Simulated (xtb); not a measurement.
C4H7B: geometry relaxation (part 1 of 5)

The run: geometry relaxation of C4H7B, SMILES C#CB(C)C. Method and program: GFN1-xTB (xtb 6.7.1).

The geometry comes from this level: PBE0-D4/def2-TZVP.

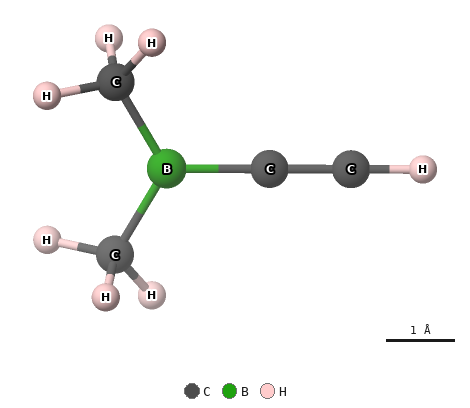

Figure 1. The structure as given in the input (ball-and-stick view, seen at a tilt). Bond lengths as drawn: B–C 1.53 to 1.56 Å, C–C 1.21 Å and C–H 1.07 to 1.10 Å.

## The input (input.xyz)
```
12
start
C     -0.661600     2.532300     0.484500
C     -0.357900     1.383300     0.266900
B      0.024200    -0.067500    -0.009200
C     -0.665800    -1.205600     0.811900
C      1.094600    -0.379000    -1.106000
H     -0.929800     3.545600     0.676300
H     -0.078400    -2.125800     0.854900
H     -1.592200    -1.454800     0.272500
H     -0.970700    -0.909700     1.817200
H      2.071000    -0.357100    -0.598500
H      1.148800     0.363300    -1.904000
H      0.995000    -1.380100    -1.532400
```

Run on 1 thread of Intel Xeon (Granite Rapids), 128 GiB of memory available, shared host.

Launched with:
```bash
xtb input.xyz -u 0 --gfn 1 --ohess vtight --parallel 1 > input.out
```

## The program's output
```
* xtb version 6.7.1
   ID    Z sym.   atoms
    1    6 C      1, 2, 4, 5
    2    5 B      3
    3    1 H      6-12

           -------------------------------------------------
          |                Calculation Setup                |
           -------------------------------------------------

          program call               : xtb input.xyz -u 0 --gfn 1 --ohess vtight --parallel 1
          coordinate file            : input.xyz
          omp threads                :                     1

           -------------------------------------------------
          |                 G F N 1 - x T B                 |
           -------------------------------------------------

      * Hamiltonian:
        H0-scaling (s, p, d)           1.850000    2.250000    2.000000
        zeta-weighting                 0.000000
      * Dispersion:
        s8                             2.400000
        a1                             0.630000
        a2                             5.000000
        s9                             0.000000
      * Repulsion:
        kExp                           1.500000
        rExp                           1.000000
      * Coulomb:
        alpha                          2.000000
        third order                    atomic
        anisotropic                    false
      * Halogen bond correction:
        rad-scale                      1.300000
        damping                        0.440000

          ...................................................
          :                      SETUP                      :
          :.................................................:
          :  # basis functions                  34          :
          :  # atomic orbitals                  34          :
          :  # shells                           24          :
          :  # electrons                        26          :
          :  # halogen bonds                     0          :
          :  max. iterations                   250          :
          :  Hamiltonian                  GFN1-xTB          :
          :  restarted?                      false          :
          :  GBSA solvation                  false          :
          :  PC potential                    false          :
          :  electronic temp.          300.0000000     K    :
          :  accuracy                    1.0000000          :
          :  -> integral cutoff          0.2500000E+02      :
          :  -> integral neglect         0.1000000E-07      :
          :  -> SCF convergence          0.1000000E-05 Eh   :
          :  -> wf. convergence          0.2000000E-04 e    :
          :  Broyden damping             0.4000000          :
          :  net charge                          0          :
          :  unpaired electrons                  0          :
          ...................................................

 iter      E             dE          RMSdq      gap      omega  full diag
   1    -13.8444960 -0.138445E+02  0.885E+00    4.48       0.0  T
   2    -13.8609621 -0.164661E-01  0.534E+00    4.30       1.0  T
   3    -13.8588386  0.212346E-02  0.101E+00    4.09       1.0  T
   4    -13.8634742 -0.463552E-02  0.281E-01    4.14       1.0  T
   5    -13.8638796 -0.405453E-03  0.742E-02    4.23       1.0  T
   6    -13.8638824 -0.277034E-05  0.715E-02    4.23       1.0  T
   7    -13.8639146 -0.321550E-04  0.845E-03    4.20       3.4  T
   8    -13.8639151 -0.546417E-06  0.595E-04    4.21      48.5  T
   9    -13.8639151 -0.235687E-08  0.264E-04    4.21     109.2  T
  10    -13.8639151 -0.333886E-09  0.539E-05    4.21     535.2  T
  11    -13.8639151 -0.146585E-10  0.320E-06    4.21    9021.7  T

   *** convergence criteria satisfied after 11 iterations ***

         #    Occupation            Energy/Eh            Energy/eV
      -------------------------------------------------------------
         1        2.0000           -0.6296302             -17.1331
       ...           ...                  ...                  ...
         7        2.0000           -0.5208747             -14.1737
         8        2.0000           -0.5112265             -13.9112
         9        2.0000           -0.5054231             -13.7533
        10        2.0000           -0.4712801             -12.8242
        11        2.0000           -0.4639569             -12.6249
        12        2.0000           -0.4600372             -12.5183
        13        2.0000           -0.4387847             -11.9399 (HOMO)
        14                         -0.2842226              -7.7341 (LUMO)
        15                         -0.1969380              -5.3590
        16                         -0.1353333              -3.6826
        17                         -0.1282977              -3.4912
        18                         -0.1195393              -3.2528
       ...                                ...                  ...
        34                          1.3636734              37.1074
      -------------------------------------------------------------
                  HL-Gap            0.1545621 Eh            4.2058 eV
             Fermi-level           -0.3615037 Eh           -9.8370 eV

 SCC (total)                   0 d,  0 h,  0 min,  0.010 sec
 SCC setup                      ...        0 min,  0.000 sec (  0.947%)
 Dispersion                     ...        0 min,  0.000 sec (  0.423%)
 classical contributions        ...        0 min,  0.000 sec (  0.198%)
 integral evaluation            ...        0 min,  0.002 sec ( 23.939%)
 iterations                     ...        0 min,  0.003 sec ( 27.531%)
 molecular gradient             ...        0 min,  0.004 sec ( 45.410%)
 printout                       ...        0 min,  0.000 sec (  1.426%)

         :::::::::::::::::::::::::::::::::::::::::::::::::::::
         ::                     SUMMARY                     ::
         :::::::::::::::::::::::::::::::::::::::::::::::::::::
         :: total energy             -13.595115345191 Eh    ::
         :: gradient norm              0.016251977104 Eh/a0 ::
         :: HOMO-LUMO gap              4.205848938309 eV    ::
         ::.................................................::
         :: SCC energy               -13.863915102597 Eh    ::
         :: -> electrostatic           0.002347843047 Eh    ::
         :: repulsion energy           0.272411707592 Eh    ::
         :: dispersion energy         -0.003611950186 Eh    ::
         :: halogen bond corr.         0.000000000000 Eh    ::
         :: add. restraining           0.000000000000 Eh    ::
         :: total charge              -0.000000000000 e     ::
         :::::::::::::::::::::::::::::::::::::::::::::::::::::

      -----------------------------------------------------------
     |                   =====================                   |
     |                        A N C O P T                        |
     |                   =====================                   |
     |               Approximate Normal Coordinate               |
     |                Rational Function Optimizer                |
      -----------------------------------------------------------
      -----------------------------------------------------------
     |                   =====================                   |
     |                        A N C O P T                        |
     |                   =====================                   |
     |               Approximate Normal Coordinate               |
     |                Rational Function Optimizer                |
      -----------------------------------------------------------

          ...................................................
          :                      SETUP                      :
          :.................................................:
          :   optimization level         verytight          :
          :   max. optcycles                   240          :
          :   ANC micro-cycles                  20          :
          :   degrees of freedom                30          :
          :.................................................:
          :   RF solver                   davidson          :
          :   write xtbopt.log                true          :
          :   linear?                        false          :
          :   energy convergence         0.1000000E-06 Eh   :
          :   grad. convergence          0.2000000E-03 Eh/α :
          :   maxmium RF displ.          1.0000000          :
          :   Hlow (freq-cutoff)         0.1000000E-01      :
          :   Hmax (freq-cutoff)         5.0000000          :
          :   S6 in model hess.         20.0000000          :
          ...................................................

generating ANC from exact Hessian ...
Using Lindh-Hessian (1995)
 Shifting diagonal of input Hessian by    9.6980587096074169E-003
 Lowest  eigenvalues of input Hessian
    0.000000    0.000000    0.000000    0.000000    0.000000    0.010000
    0.000000    0.011170    0.015111    0.015294    0.018231    0.019425
    0.039643    0.056015    0.058388    0.059839    0.071233    0.085495
 Highest eigenvalues
    1.030221    1.063314    1.093337    1.142313    1.174825    2.401024

........................................................................
.............................. CYCLE    1 ..............................
........................................................................

 iter      E             dE          RMSdq      gap      omega  full diag
   1    -13.8639151 -0.138639E+02  0.484E-07    4.21       0.0  T
   2    -13.8639151 -0.408562E-13  0.184E-07    4.21  100000.0  T
   3    -13.8639151  0.248690E-13  0.638E-08    4.21  100000.0  T
     SCC iter.                  ...        0 min,  0.001 sec
     gradient                   ...        0 min,  0.005 sec
 * total energy  :   -13.5951153 Eh     change       -0.5861978E-13 Eh
   gradient norm :     0.0162520 Eh/α   predicted     0.0000000E+00 (-100.00%)
   displ. norm   :     0.0621474 α      lambda       -0.5528584E-03
   maximum displ.:     0.0429193 α      in ANC's #9, #14, #8, ...

........................................................................
.............................. CYCLE    2 ..............................
........................................................................

 iter      E             dE          RMSdq      gap      omega  full diag
   1    -13.8682140 -0.138682E+02  0.178E-02    4.18       0.0  T
   2    -13.8682161 -0.204588E-05  0.885E-03    4.18       3.3  T
   3    -13.8682162 -0.153970E-06  0.412E-03    4.18       7.0  T
   4    -13.8682163 -0.317473E-07  0.152E-03    4.18      19.0  T
   5    -13.8682163 -0.317509E-08  0.187E-04    4.18     154.4  T
   6    -13.8682163 -0.971969E-10  0.411E-05    4.18     702.8  T
     SCC iter.                  ...        0 min,  0.001 sec
     gradient                   ...        0 min,  0.005 sec
 * total energy  :   -13.5954861 Eh     change       -0.3707676E-03 Eh
   gradient norm :     0.0074281 Eh/α   predicted    -0.2774955E-03 ( -25.16%)
   displ. norm   :     0.0442183 α      lambda       -0.1379566E-03
   maximum displ.:     0.0340133 α      in ANC's #9, #8, #6, ...

........................................................................
.............................. CYCLE    3 ..............................
........................................................................

 iter      E             dE          RMSdq      gap      omega  full diag
   1    -13.8687405 -0.138687E+02  0.952E-03    4.14       0.0  T
   2    -13.8687413 -0.738001E-06  0.483E-03    4.15       6.0  T
   3    -13.8687414 -0.638741E-07  0.224E-03    4.15      12.9  T
   4    -13.8687414 -0.952298E-08  0.811E-04    4.15      35.6  T
   5    -13.8687414 -0.797588E-09  0.121E-04    4.15     238.1  T
   6    -13.8687414 -0.356195E-10  0.304E-05    4.15     951.0  T
     SCC iter.                  ...        0 min,  0.001 sec
     gradient                   ...        0 min,  0.005 sec
 * total energy  :   -13.5955588 Eh     change       -0.7266437E-04 Eh
   gradient norm :     0.0011309 Eh/α   predicted    -0.6911350E-04 (  -4.89%)
   displ. norm   :     0.0212972 α      lambda       -0.5371369E-05
   maximum displ.:     0.0135296 α      in ANC's #2, #9, #1, ...

........................................................................
.............................. CYCLE    4 ..............................
........................................................................

 iter      E             dE          RMSdq      gap      omega  full diag
   1    -13.8686974 -0.138687E+02  0.149E-03    4.14       0.0  T
   2    -13.8686974 -0.968331E-08  0.723E-04    4.14      39.9  T
   3    -13.8686974 -0.573944E-09  0.410E-04    4.14      70.4  T
   4    -13.8686974 -0.257613E-09  0.929E-05    4.14     310.8  T
   5    -13.8686974 -0.315055E-10  0.149E-05    4.14    1934.4  T
     SCC iter.                  ...        0 min,  0.001 sec
     gradient                   ...        0 min,  0.005 sec
 * total energy  :   -13.5955571 Eh     change        0.1651921E-05 Eh
   gradient norm :     0.0009111 Eh/α   predicted    -0.2688121E-05 (-262.73%)
   displ. norm   :     0.0218267 α      lambda       -0.8287889E-05
   maximum displ.:     0.0138722 α      in ANC's #2, #1, #5, ...

........................................................................
.............................. CYCLE    5 ..............................
........................................................................

 iter      E             dE          RMSdq      gap      omega  full diag
   1    -13.8686171 -0.138686E+02  0.821E-04    4.14       0.0  T
   2    -13.8686171 -0.992857E-09  0.423E-04    4.14      68.3  T
   3    -13.8686171 -0.128832E-09  0.107E-04    4.14     270.3  T
   4    -13.8686171 -0.113136E-10  0.376E-05    4.14     766.9  T
     SCC iter.                  ...        0 min,  0.001 sec
     gradient                   ...        0 min,  0.005 sec
 * total energy  :   -13.5955593 Eh     change       -0.2153740E-05 Eh
   gradient norm :     0.0013570 Eh/α   predicted    -0.4144945E-05 (  92.45%)
   displ. norm   :     0.0117318 α      lambda       -0.4205363E-05
   maximum displ.:     0.0081199 α      in ANC's #9, #8, #1, ...
```

Time and hardware: the xtb run behind this (12 atoms in its input) took 0.55 s (wall time) on one thread of Intel Xeon 6975P-C (Granite Rapids). The machine was shared with other jobs, which can slow a run.
